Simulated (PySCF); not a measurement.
C₁₀H₁₀Fe (ferrocene)

```xyz
21

Fe    0.0003    0.0017    0.0004
C     1.2114   -0.0003    1.6381
C     0.3761    1.1552    1.6359
C    -0.9809    0.7180    1.6343
C    -0.9844   -0.7078    1.6353
C     0.3704   -1.1517    1.6373
C     1.2128    0.0011   -1.6374
C     0.3750    1.1546   -1.6368
C    -0.9809    0.7144   -1.6361
C    -0.9813   -0.7112   -1.6359
C     0.3744   -1.1520   -1.6364
H     2.3002   -0.0030    1.6195
H     0.7151    2.1898    1.6152
H    -1.8601    1.3600    1.6119
H    -1.8668   -1.3455    1.6137
H     0.7044   -2.1879    1.6182
H     2.3016    0.0008   -1.6178
H     0.7117    2.1900   -1.6167
H    -1.8616    1.3545   -1.6150
H    -1.8623   -1.3509   -1.6146
H     0.7106   -2.1876   -1.6161
```

Geometry: PBE0-D3(BJ)/def2-SVP.

Level of theory: PySCF 2.14.0, density-fitted response routines, DFT single point, gas phase, functional PBE0.

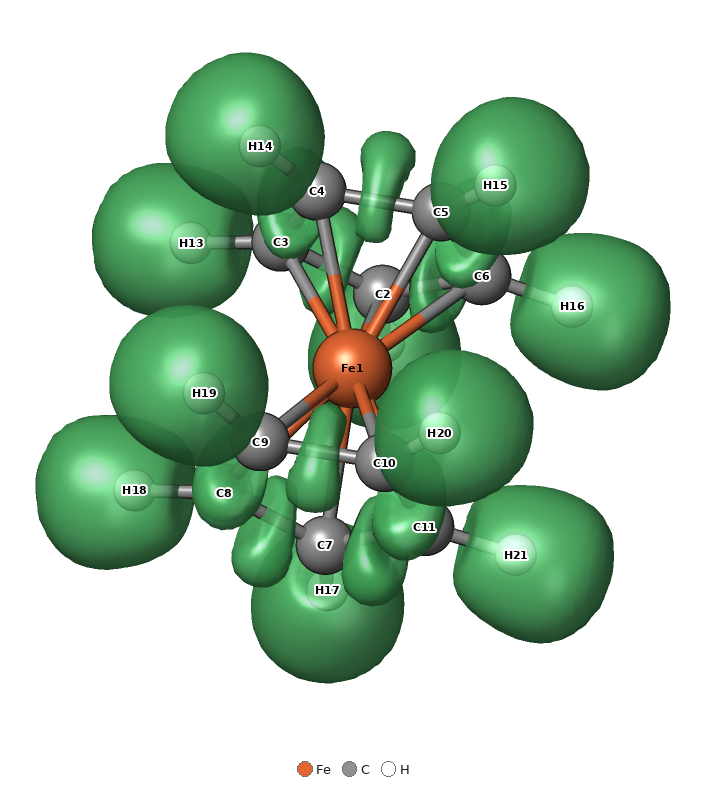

Figure 1. Isosurface of the electron localisation function at 0.8 (green), seen at an oblique angle. Only the valence region is drawn (cores and ρ < 0.01 e/Å³ removed).

Describe the localisation domains.

Answer. The surface consists of ten regions between bonded C–C atoms (shared pairs) and ten regions around hydrogen nuclei. Along the contacts the grid gives the following. C–C (1.43 Å): the ELF peaks at about 0.95 between the atoms: localised, covalent bonding. C–Fe (2.04 Å): the ELF peaks at about 0.65 in the valence shell of C, 0.7 Å from its nucleus, and is about 0.20 at the midpoint.

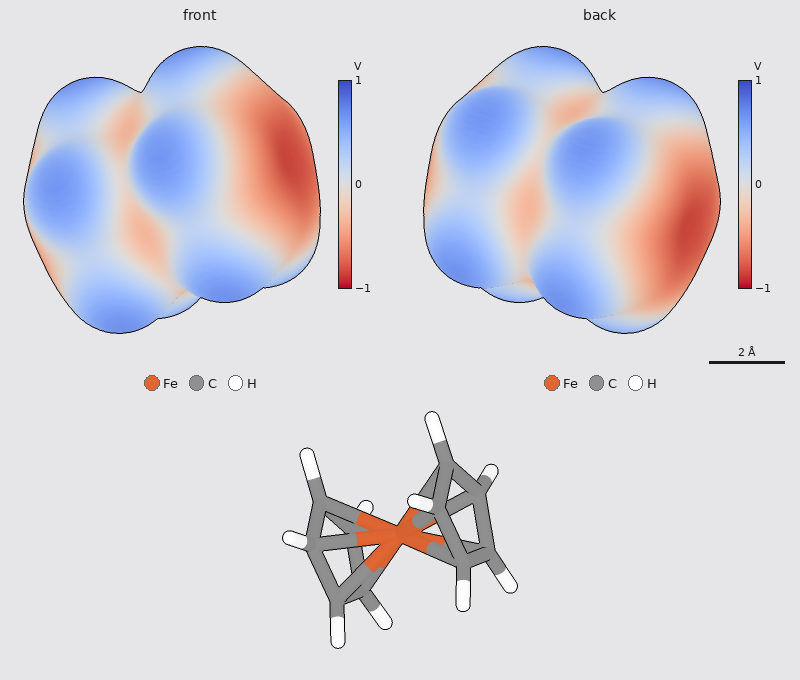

Figure 2. The molecular electrostatic potential painted on the density surface at 0.001 e/bohr³, seen at a tilt and from behind; the colour scale runs from red (negative) to blue (positive). The bare structure is drawn below in the same view.

Where is the surface potential most negative and most positive?

Answer. The most negative region (about −0.8 V) lies over the C atoms, the most positive (about +0.6 V) over the H atoms.

What dipole moment does the calculation give?

Answer. Its dipole moment is zero.

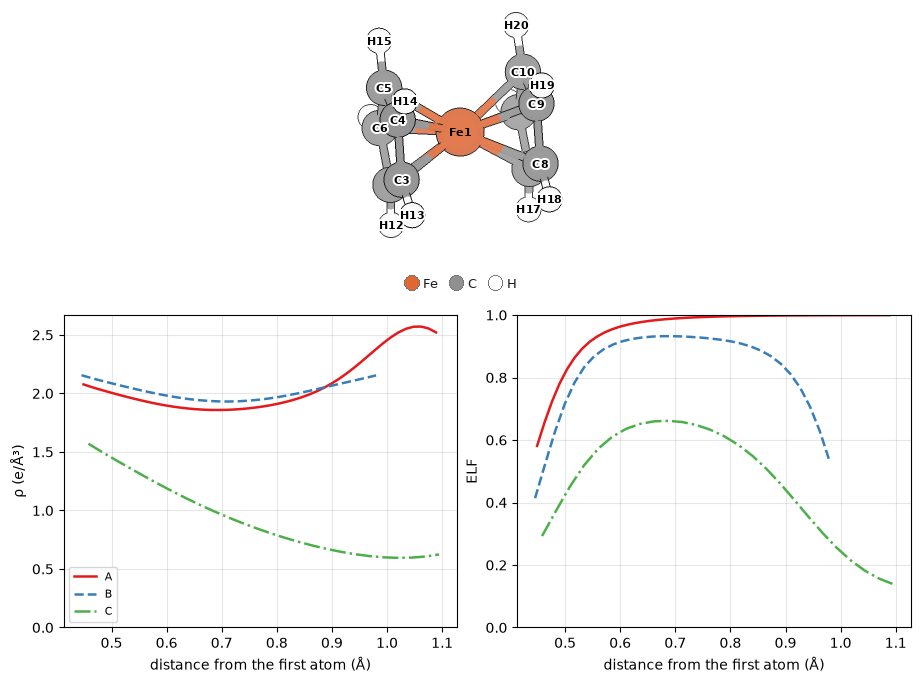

Figure 3. Electron density and electron localisation function along straight lines between neighbouring atoms. The curves leave out the atomic cores. The structure is drawn too.

Which curve belongs to which contact (C–C, C–Fe and C–H)? The first atom named is at distance zero.

Answer. Curve A: C–H (1.09 Å): ρ at the midpoint is about 2 e/Å³; the ELF climbs to about 1 towards the hydrogen, as it does in any bond to H: a covalent bond by its length. Curve B: C–C (1.43 Å): ρ at the midpoint is about 1.9 e/Å³; the ELF peaks at about 0.95 between the atoms (localised, covalent bonding). Curve C: C–Fe (2.04 Å): the density is about 0.6 e/Å³ at the midpoint; the ELF peaks at about 0.65 in the valence shell of C, 0.7 Å from its nucleus, and is about 0.20 at the midpoint.

The PySCF run behind this (21 atoms in its input) needed 58 s of wall time on one thread of Intel Xeon 6975P-C, with a peak memory of 1.3 GiB. The host was shared with other jobs, which can slow a run.
